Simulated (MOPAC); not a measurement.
**Run report: C2H4NOSi, frequency calculation (part 1 of 2)**

The run: frequency calculation of C2H4NOSi, multiplicity 2. Method and program: PM6-D3, unrestricted, dispersion D3 (MOPAC 23.2.5).

The geometry was optimised with PM6-D3.

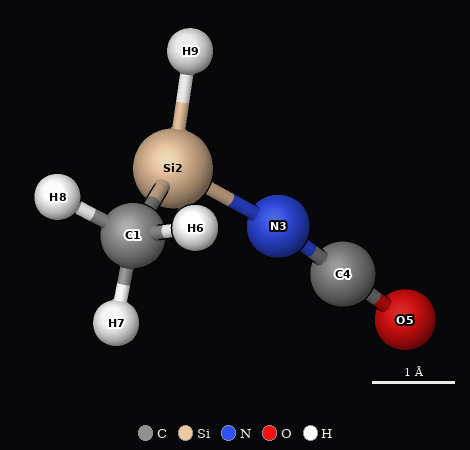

**Figure 1.** The input geometry (ball-and-stick view, seen at a tilt; atoms are numbered from 1 in the order of the input).

**Input file (calc.mop)**
```
PM6-D3 FORCE UHF THERMO(298,398,100) THREADS=1 AUX(PRECISION=6)

C[SiH]N=C=O
C     -0.228819 +1     0.979162 +1     1.257090 +1
Si     0.041263 +1     0.704510 +1    -0.552987 +1
N      0.092463 +1    -0.925156 +1    -1.099889 +1
C     -0.040873 +1    -2.061115 +1    -1.521913 +1
O     -0.165963 +1    -3.154852 +1    -1.937754 +1
H      0.628014 +1     0.663974 +1     1.873295 +1
H     -1.117412 +1     0.451051 +1     1.637593 +1
H     -0.388016 +1     2.060741 +1     1.432394 +1
H      1.196414 +1     1.471228 +1    -1.034613 +1
```

Machine: 1 thread of Arm Neoverse N1, 54 GiB of memory available, shared host.

Launched with:
```bash
mopac calc.mop
```

**The program's output**
```
MOPAC v23.2.5
PM6-D3 CALCULATION RESULTS

 *  PM6-D3     - CORRECT DISPERSION USING D3 METHOD
 *  UHF        - UNRESTRICTED HARTREE-FOCK CALCULATION
 *  FORCE      - FORCE CALCULATION SPECIFIED
 *  THREADS=1  - MULTI-THREADING NOT USED
 *  AUX        - OUTPUT AUXILIARY INFORMATION
 *  THERMO     - THERMODYNAMIC QUANTITIES TO BE CALCULATED
PM6-D3 FORCE UHF THERMO(298,398,100) THREADS=1 AUX(PRECISION=6)

 C[SiH]N=C=O
   ATOM   CHEMICAL          X               Y               Z
  NUMBER   SYMBOL      (ANGSTROMS)     (ANGSTROMS)     (ANGSTROMS)

     1       C         -0.22881900  *   0.97916200  *   1.25709000  *
     2      Si          0.04126300  *   0.70451000  *  -0.55298700  *
     3       N          0.09246300  *  -0.92515600  *  -1.09988900  *
     4       C         -0.04087300  *  -2.06111500  *  -1.52191300  *
     5       O         -0.16596300  *  -3.15485200  *  -1.93775400  *
     6       H          0.62801400  *   0.66397400  *   1.87329500  *
     7       H         -1.11741200  *   0.45105100  *   1.63759300  *
     8       H         -0.38801600  *   2.06074100  *   1.43239400  *
     9       H          1.19641400  *   1.47122800  *  -1.03461300  *

          CARTESIAN COORDINATES

    NO.       ATOM           X           Y           Z

     1         C         -0.2288      0.9792      1.2571
     2        Si          0.0413      0.7045     -0.5530
     3         N          0.0925     -0.9252     -1.0999
     4         C         -0.0409     -2.0611     -1.5219
     5         O         -0.1660     -3.1549     -1.9378
     6         H          0.6280      0.6640      1.8733
     7         H         -1.1174      0.4511      1.6376
     8         H         -0.3880      2.0607      1.4324
     9         H          1.1964      1.4712     -1.0346

           Empirical Formula: C2 H4 N O Si  =     9 atoms

      MOLECULAR POINT GROUP   :   C1

          UHF CALCULATION, NO. OF ALPHA ELECTRONS =   14
                           NO. OF BETA  ELECTRONS =   13

          HEAT OF FORMATION =     -21.465982 KCALS/MOLE

          CARTESIAN COORDINATE DERIVATIVES

   NUMBER  ATOM         X            Y            Z

     1       C      0.002276     0.000624     0.003177
     2      Si     -0.000669     0.001724    -0.000030
     3       N      0.001518    -0.002755    -0.004886
     4       C     -0.002489    -0.000408     0.008574
     5       O      0.002023     0.003638    -0.002495
     6       H     -0.000655    -0.000469    -0.005813
     7       H     -0.000773     0.001989     0.003086
     8       H     -0.000821    -0.002165     0.000652
     9       H     -0.000410    -0.002178    -0.002266

 DIPOLE           X         Y         Z       TOTAL
 POINT-CHG.    -1.227    -3.123    -0.296     3.368
 HYBRID        -0.697     1.527    -0.290     1.704
 SUM           -1.924    -1.595    -0.586     2.567

          GRADIENT NORM =   0.01485

          TIME FOR SCF CALCULATION =    0.02

          TIME FOR DERIVATIVES     =    0.00

          MOLECULAR WEIGHT =   86.15

          ROTATIONAL CONSTANTS IN CM(-1)

          A =    0.56468231   B =    0.05639198   C =    0.05208460

           PRINCIPAL MOMENTS OF INERTIA IN UNITS OF 10**(-40)*GRAM-CM**2

          A =       49.5726   B =      496.3960   C =      537.4478

          ORIENTATION OF MOLECULE IN FORCE CALCULATION

    NO.       ATOM         X         Y         Z

     1          C      -2.1872   -1.2735   -0.0748
     2         Si      -0.3365   -1.2735   -0.0748
     3          N       0.4477    0.2570   -0.0748
     4          C       1.0096    1.3250    0.0984
     5          O       1.5604    2.3517    0.2633
     6          H      -2.6180   -0.9087   -1.0206
     7          H      -2.6106   -0.6599    0.7360
     8          H      -2.5424   -2.3111    0.0772
     9          H       0.1893   -2.1486   -1.1293

    FIRST DERIVATIVES WILL BE USED IN THE CALCULATION OF SECOND DERIVATIVES

          ESTIMATED TIME TO COMPLETE CALCULATION =        1.05 SECONDS

    FOR POINT-GROUP C1   THERE ARE   1 UNIQUE SYMMETRY FUNCTIONS.

 STEP:   1 TIME =     0.02 SECS, INTEGRAL =      0.02 TIME LEFT: 172799.96
 STEP:   2 TIME =     0.01 SECS, INTEGRAL =      0.03 TIME LEFT: 172799.95
 STEP:   3 TIME =     0.02 SECS, INTEGRAL =      0.04 TIME LEFT: 172799.94
 STEP:   4 TIME =     0.02 SECS, INTEGRAL =      0.06 TIME LEFT: 172799.92
 STEP:   5 TIME =     0.02 SECS, INTEGRAL =      0.07 TIME LEFT: 172799.91
 STEP:   6 TIME =     0.01 SECS, INTEGRAL =      0.09 TIME LEFT: 172799.89
 STEP:   7 TIME =     0.02 SECS, INTEGRAL =      0.10 TIME LEFT: 172799.88
 STEP:   8 TIME =     0.02 SECS, INTEGRAL =      0.12 TIME LEFT: 172799.86
 STEP:   9 TIME =     0.01 SECS, INTEGRAL =      0.13 TIME LEFT: 172799.85
 STEP:  10 TIME =     0.02 SECS, INTEGRAL =      0.14 TIME LEFT: 172799.84
 STEP:  11 TIME =     0.02 SECS, INTEGRAL =      0.16 TIME LEFT: 172799.82
 STEP:  12 TIME =     0.02 SECS, INTEGRAL =      0.18 TIME LEFT: 172799.80
 STEP:  13 TIME =     0.02 SECS, INTEGRAL =      0.19 TIME LEFT: 172799.79
 STEP:  14 TIME =     0.01 SECS, INTEGRAL =      0.20 TIME LEFT: 172799.78
 STEP:  15 TIME =     0.02 SECS, INTEGRAL =      0.22 TIME LEFT: 172799.76
 STEP:  16 TIME =     0.02 SECS, INTEGRAL =      0.23 TIME LEFT: 172799.75
 STEP:  17 TIME =     0.01 SECS, INTEGRAL =      0.24 TIME LEFT: 172799.74
 STEP:  18 TIME =     0.01 SECS, INTEGRAL =      0.25 TIME LEFT: 172799.73
 STEP:  19 TIME =     0.01 SECS, INTEGRAL =      0.27 TIME LEFT: 172799.71
 STEP:  20 TIME =     0.01 SECS, INTEGRAL =      0.28 TIME LEFT: 172799.70
 STEP:  21 TIME =     0.01 SECS, INTEGRAL =      0.29 TIME LEFT: 172799.69
 STEP:  22 TIME =     0.01 SECS, INTEGRAL =      0.30 TIME LEFT: 172799.68
 STEP:  23 TIME =     0.01 SECS, INTEGRAL =      0.31 TIME LEFT: 172799.67
 STEP:  24 TIME =     0.01 SECS, INTEGRAL =      0.32 TIME LEFT: 172799.66
 STEP:  25 TIME =     0.01 SECS, INTEGRAL =      0.34 TIME LEFT: 172799.64
 STEP:  26 TIME =     0.02 SECS, INTEGRAL =      0.35 TIME LEFT: 172799.63
 STEP:  27 TIME =     0.01 SECS, INTEGRAL =      0.36 TIME LEFT: 172799.62

(To convert to Hartree/Bohr^2, multiply by (10^(-21) x N x a0^2)/(4.184 x 627.51) =  0.0642)

           FORCE MATRIX IN MILLIDYNES/ANGSTROM

                  C  1      Si  2       N  3       C  4       O  5       H  6
 ------------------------------------------------------------------------------
     C    1   9.567535
    Si    2   2.822470   7.426514
     N    3   0.295946   2.779207  16.958444
     C    4   0.202327   1.738905  11.563872  26.389897
     O    5   0.082309   0.435000   2.409670  13.246949  15.235876
     H    6   3.507266   0.440602   0.054429   0.039278   0.015091   4.110944
     H    7   3.526646   0.404744   0.051449   0.047933   0.019014   0.429441
     H    8   3.453800   0.423544   0.030720   0.022120   0.011522   0.424548
     H    9   0.257386   2.502043   0.207445   0.056252   0.028230   0.032710

                  H  7       H  8       H  9
 ------------------------------------------
     H    7   4.128133
     H    8   0.423286   4.064660
     H    9   0.041409   0.018946   2.545386

          HEAT OF FORMATION =     -21.465982 KCALS/MOLE

          ZERO POINT ENERGY      32.764 KCAL/MOL

           NORMAL COORDINATE ANALYSIS (Total motion = 1 Angstrom)

   Root No.       1         2         3         4         5         6         7         8

                 1 A       2 A       3 A       4 A       5 A       6 A       7 A       8 A

                  75.3      88.1     130.8     216.5     475.0     500.4     507.1     559.2

           1    0.0128    0.0019   -0.0022   -0.0501    0.0042    0.0040   -0.0075    0.0628
           2    0.1111    0.0158    0.0101   -0.0715    0.0048    0.0038   -0.0131    0.0479
           3    0.0115    0.0169   -0.0075   -0.0002   -0.0129    0.0082   -0.0040    0.0048
           4    0.0140    0.0019   -0.0019   -0.0495   -0.0033    0.0017   -0.0053    0.0126
           5   -0.0340   -0.0008   -0.0151    0.0491    0.0115    0.0056   -0.0083    0.0617
           6   -0.0015   -0.0094   -0.0463   -0.0018   -0.0267   -0.0006   -0.0013    0.0015
           7    0.0759    0.0164    0.0056    0.1384   -0.0039    0.0017   -0.1185   -0.0362
           8   -0.0642   -0.0087   -0.0204   -0.0505   -0.0044    0.0244    0.0689   -0.0345
           9   -0.0079   -0.0332    0.1739    0.0001    0.0223   -0.1666    0.0045    0.0165
          10   -0.0120   -0.0012    0.0032    0.0575   -0.0079   -0.0067    0.2998   -0.0100
          11   -0.0191   -0.0044    0.0017   -0.0051   -0.0003   -0.0677   -0.1499   -0.0573
          12   -0.0022   -0.0012    0.0398   -0.0012    0.0157    0.4070   -0.0172   -0.0104
          13   -0.0908   -0.0171    0.0002   -0.0267    0.0018   -0.0007   -0.1107   -0.0390
          14    0.0227   -0.0007    0.0232    0.0395   -0.0028    0.0189    0.0686   -0.0590
          15    0.0008    0.0285   -0.0829    0.0027   -0.0079   -0.1586    0.0088   -0.0087
          16    0.0370   -0.0074   -0.0169   -0.1085   -0.2013    0.0580   -0.0209    0.0282
          17    0.2474   -0.2475   -0.1023   -0.1106   -0.0027   -0.0107    0.0316   -0.0539
          18    0.0530   -0.0804   -0.0437    0.0135    0.0897   -0.0265    0.0197   -0.0184
          19    0.0741    0.0095    0.0197   -0.1296    0.1643   -0.0809    0.1001   -0.1395
          20    0.0657    0.2378    0.1095   -0.1549    0.0048   -0.0171    0.0418   -0.0730
          21    0.0782   -0.1480   -0.0716    0.0182    0.0826   -0.0272    0.0197   -0.0216
          22   -0.0781    0.0032   -0.0076    0.0938    0.0509    0.0356   -0.1081    0.3476
          23    0.1279    0.0573    0.0310   -0.1299   -0.0034   -0.0133    0.0319   -0.0733
          24   -0.0930    0.3091    0.1265   -0.0243    0.0619   -0.0201    0.0204   -0.0227
          25   -0.0473   -0.0216   -0.0374   -0.0662    0.1485   -0.0416    0.0977   -0.0960
          26   -0.0593   -0.0290    0.1565    0.0140   -0.2685    0.0065    0.0220    0.0088
          27   -0.0105    0.0026   -0.2067    0.0167    0.2906   -0.0246    0.0271   -0.0048

   Root No.       9        10        11        12        13        14        15        16

                 9 A      10 A      11 A      12 A      13 A      14 A      15 A      16 A

                 600.7     657.9     763.5     805.6    1201.2    1210.7    1213.2    1468.2

           1    0.0105   -0.0127   -0.0545   -0.1291   -0.0087   -0.0199   -0.0813    0.0046
           2   -0.0128    0.0479    0.0300   -0.0066   -0.0203   -0.0419    0.0103   -0.0030
           3   -0.0216   -0.0344    0.0481   -0.0254   -0.0435    0.0196   -0.0001    0.0029
           4   -0.0051   -0.0044    0.0155    0.0952    0.0013    0.0011    0.0063   -0.0261
           5    0.0257   -0.0436   -0.0103    0.0309    0.0009    0.0011    0.0003   -0.0400
           6    0.0160    0.0182   -0.0213    0.0119    0.0010   -0.0004    0.0001   -0.0027
           7    0.0078   -0.0005    0.0019   -0.0078    0.0004    0.0009   -0.0001    0.2110
           8   -0.0214    0.0173   -0.0013   -0.0065    0.0002   -0.0010   -0.0006    0.3957
           9   -0.0131   -0.0146    0.0033    0.0044   -0.0001    0.0002   -0.0003    0.0556
          10   -0.0168    0.0088    0.0006   -0.0067   -0.0002   -0.0003    0.0005    0.0245
          11   -0.0193    0.0142   -0.0017   -0.0170    0.0002    0.0006    0.0011    0.0444
          12   -0.0011   -0.0017   -0.0026    0.0005    0.0002    0.0002    0.0004    0.0011
          13   -0.0129    0.0112   -0.0008   -0.0155   -0.0003   -0.0001   -0.0004   -0.1613
          14   -0.0281    0.0204   -0.0011   -0.0283   -0.0007   -0.0004   -0.0009   -0.3025
          15   -0.0042    0.0053    0.0003   -0.0054   -0.0002   -0.0001   -0.0001   -0.0465
          16   -0.0986   -0.2917    0.0840   -0.2745    0.1066   -0.0258    0.2754    0.0109
          17    0.0195   -0.0677   -0.0064   -0.0222    0.3250    0.2521   -0.0454   -0.0044
          18    0.0467    0.0673   -0.0356    0.0544    0.0552    0.1233   -0.1674   -0.0070
          19    0.2024   -0.0239   -0.3232   -0.0593   -0.0894    0.0315    0.2868    0.0013
          20    0.0465   -0.0553   -0.0511   -0.0048   -0.1280    0.3369    0.0135    0.0038
          21    0.0506    0.0367   -0.0532    0.0029    0.0205   -0.2392    0.1694    0.0022
          22   -0.0853    0.2983    0.0400   -0.1677    0.0651    0.1886    0.2230    0.0051
          23    0.0355   -0.0703   -0.0154    0.0278    0.0296   -0.1104   -0.0886   -0.0114
          24    0.0453    0.0365   -0.0194    0.0039    0.4225   -0.1093    0.0014   -0.0062
          25    0.2939    0.0155    0.3958   -0.1777   -0.0141    0.0047    0.0099   -0.0103
          26    0.3081    0.1023    0.0602   -0.0398   -0.0025    0.0017   -0.0010   -0.0642
          27   -0.0707   -0.0984    0.1074   -0.0703   -0.0052   -0.0010   -0.0011    0.0049

   Root No.      17        18        19        20        21

                17 A      18 A      19 A      20 A      21 A

                2098.4    2259.2    2664.9    2675.5    2747.3

           1   -0.0024    0.0033   -0.0002   -0.0012   -0.0241
           2    0.0000    0.0027   -0.0514   -0.0102    0.0047
           3   -0.0000    0.0000    0.0100   -0.0542    0.0013
           4    0.0125   -0.0027   -0.0005   -0.0001   -0.0021
           5   -0.0211   -0.0039   -0.0008   -0.0001   -0.0001
           6   -0.0237    0.0009    0.0001   -0.0007    0.0001
           7    0.0008   -0.0999    0.0001    0.0000    0.0005
           8    0.0006   -0.1856   -0.0000   -0.0000    0.0011
           9   -0.0007   -0.0315    0.0000   -0.0001    0.0001
          10    0.0011    0.2357    0.0000    0.0000   -0.0007
          11    0.0023    0.4406    0.0001    0.0001   -0.0015
          12    0.0002    0.0718    0.0000    0.0001   -0.0003
          13   -0.0006   -0.0881   -0.0000   -0.0000    0.0002
          14   -0.0011   -0.1633   -0.0000   -0.0000    0.0005
          15   -0.0001   -0.0268   -0.0000   -0.0000    0.0001
          16    0.0025   -0.0039   -0.0958    0.1896    0.1249
          17   -0.0001   -0.0078    0.0553   -0.1604   -0.1098
          18    0.0007    0.0172   -0.1978    0.3793    0.2897
          19   -0.0005   -0.0036   -0.0767   -0.1840    0.1338
          20   -0.0024   -0.0143    0.0846    0.2529   -0.2023
          21   -0.0042   -0.0158    0.1458    0.3155   -0.2689
          22    0.0029   -0.0009    0.1889    0.0128    0.0817
          23   -0.0002    0.0159    0.4945    0.0329    0.2559
          24   -0.0003   -0.0015   -0.0711   -0.0285   -0.0368
          25   -0.3405    0.0213   -0.0004   -0.0008    0.0017
          26    0.5730    0.0046    0.0002    0.0005   -0.0011
          27    0.6743   -0.0185    0.0004   -0.0002   -0.0015

           MASS-WEIGHTED COORDINATE ANALYSIS (NORMAL COORDINATES)

   Root No.       1         2         3         4         5         6         7         8

                 1 A       2 A       3 A       4 A       5 A       6 A       7 A       8 A

                  75.3      88.1     130.8     216.5     475.0     500.4     507.1     559.2

           1    0.0577    0.0119   -0.0086   -0.2067    0.0263    0.0082   -0.0188    0.3032
           2    0.4994    0.1008    0.0404   -0.2949    0.0302    0.0077   -0.0326    0.2311
           3    0.0516    0.1077   -0.0298   -0.0008   -0.0808    0.0167   -0.0100    0.0231
           4    0.0964    0.0181   -0.0113   -0.3119   -0.0316    0.0053   -0.0203    0.0931
           5   -0.2334   -0.0078   -0.0919    0.3098    0.1100    0.0176   -0.0317    0.4557
           6   -0.0102   -0.0913   -0.2830   -0.0116   -0.2544   -0.0019   -0.0050    0.0114
           7    0.3683    0.1129    0.0243    0.6165   -0.0262    0.0038   -0.3190   -0.1886
           8   -0.3116   -0.0600   -0.0882   -0.2251   -0.0296    0.0539    0.1855   -0.1800
           9   -0.0382   -0.2286    0.7499    0.0004    0.1503   -0.3681    0.0121    0.0861
          10   -0.0540   -0.0079    0.0127    0.2373   -0.0494   -0.0137    0.7474   -0.0482
          11   -0.0857   -0.0278    0.0067   -0.0210   -0.0020   -0.1385   -0.3737   -0.2767
          12   -0.0098   -0.0079    0.1591   -0.0049    0.0981    0.8328   -0.0428   -0.0503
          13   -0.4709   -0.1256    0.0010   -0.1269    0.0126   -0.0016   -0.3184   -0.2171
          14    0.1177   -0.0054    0.1069    0.1882   -0.0201    0.0447    0.1974   -0.3287
          15    0.0041    0.2098   -0.3820    0.0128   -0.0566   -0.3746    0.0253   -0.0485
          16    0.0482   -0.0136   -0.0196   -0.1296   -0.3639    0.0344   -0.0151    0.0395
          17    0.3222   -0.4570   -0.1184   -0.1322   -0.0049   -0.0063    0.0228   -0.0753
          18    0.0690   -0.1484   -0.0505    0.0161    0.1622   -0.0157    0.0142   -0.0257
          19    0.0965    0.0175    0.0228   -0.1549    0.2971   -0.0479    0.0723   -0.1951
          20    0.0855    0.4390    0.1267   -0.1851    0.0087   -0.0102    0.0302   -0.1020
          21    0.1019   -0.2732   -0.0829    0.0218    0.1493   -0.0161    0.0142   -0.0302
          22   -0.1017    0.0060   -0.0088    0.1120    0.0920    0.0211   -0.0781    0.4862
          23    0.1665    0.1058    0.0359   -0.1552   -0.0061   -0.0079    0.0230   -0.1025
          24   -0.1212    0.5706    0.1464   -0.0290    0.1119   -0.0119    0.0147   -0.0318
          25   -0.0616   -0.0399   -0.0433   -0.0791    0.2685   -0.0247    0.0706   -0.1342
          26   -0.0773   -0.0535    0.1811    0.0167   -0.4854    0.0038    0.0159    0.0123
          27   -0.0137    0.0047   -0.2392    0.0199    0.5253   -0.0146    0.0195   -0.0067

   Root No.       9        10        11        12        13        14        15        16

                 9 A      10 A      11 A      12 A      13 A      14 A      15 A      16 A

                 600.7     657.9     763.5     805.6    1201.2    1210.7    1213.2    1468.2
```

Timing: the MOPAC run behind this (9 atoms in its input) needed 0.43 s of wall time on one thread of Arm Neoverse N1. The machine was shared, so the time is rough.
